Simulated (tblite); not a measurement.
# C5H16N2Si2: the cost of one run

Computed with tblite 0.8.0 and PySCF 2.14.0, with density-fitted response routines of our own, on a single molecule in the gas phase. Atoms are numbered from 0 throughout.

**1. The starting structure**

25 atoms, charge 0, multiplicity 1; geometry from: force field or distance geometry start.

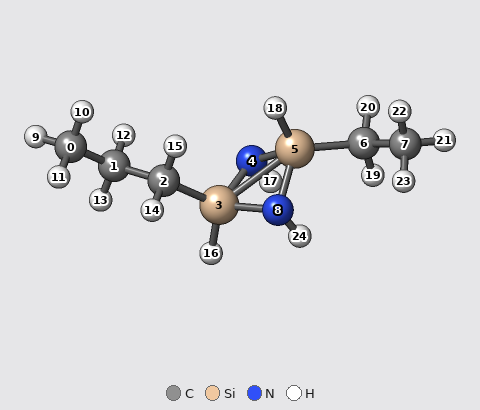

The starting geometry (carbon grey, silicon light orange, nitrogen blue, hydrogen white), atoms numbered.

**2. Relaxing the molecule with GFN2-xTB**

The job: settings as JSON, then the geometry in Å.

```
{"job": {"kind": "relax", "xc": "GFN2-xTB", "basis": "xTB"}, "charge": 0, "multiplicity": 1}
C     -4.172000     1.154700     0.067300
C     -3.086000     0.313500    -0.563300
C     -1.957900     0.002000     0.458900
Si    -0.582500    -1.028100    -0.181200
N      0.472800    -0.304800    -1.283000
Si     1.512400     0.174200    -0.033800
C      3.305700    -0.056500    -0.411100
C      4.265900     0.078700     0.777300
N      0.811400    -1.128900     0.810800
H     -4.968200     1.360100    -0.664100
H     -3.788500     2.115000     0.416100
H     -4.643300     0.640300     0.920300
H     -2.677500     0.840400    -1.412800
H     -3.516700    -0.625200    -0.929300
H     -2.415200    -0.492500     1.323100
H     -1.579400     0.958500     0.848700
H     -0.916900    -2.383300    -0.646400
H      0.923500    -1.056700    -1.801000
H      1.108400     1.474900     0.546600
H      3.462600    -1.046300    -0.851400
H      3.601300     0.675100    -1.165900
H      5.291600    -0.072200     0.442500
H      4.200100     1.075000     1.243600
H      4.039200    -0.677700     1.546900
H      1.298400    -1.966100     0.550500
```

Run with:

```
$ OMP_NUM_THREADS=1 python probes_run.py task.json out
```

The driver reads the jobs from task.json and runs them one after another.

**Question.** How long does this first job take on 1 thread of Arm Neoverse N1, shared host, and how much memory does it need?

About 2.7 s, with a peak of 0.18 GiB.
